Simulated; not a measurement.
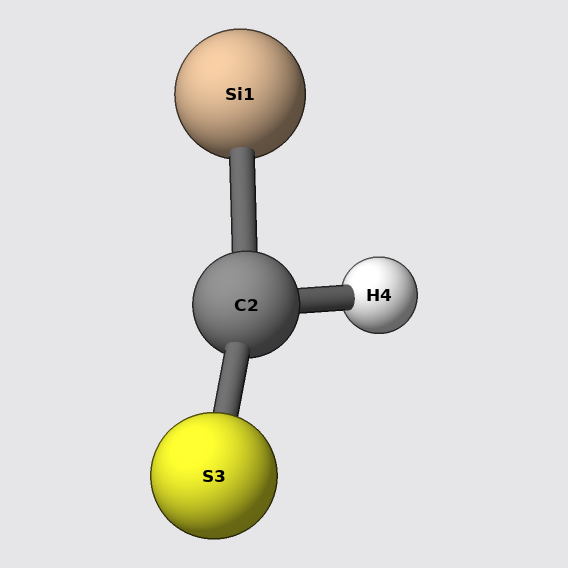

The questions are on Mulliken charges. Charge +1, singlet. The computed structure is the end point of a PBE0-D4/def2-TZVP optimisation. No frequency run is at hand to confirm it as a minimum. Method: RKS PBE0-D4/def2-TZVP.

Give the Mulliken charges atom by atom.

```tsv
atom	value (e)
Si1	0.65
C2	−0.11
S3	0.26
H4	0.21
```

Mulliken values depend strongly on the basis set and can even reverse the polarity of a bond.

The PBE0-D4/def2-TZVP run behind this (4 atoms in its input) took 14 s on 2 threads of Arm Neoverse V1. The host was shared, and the program was a development build.
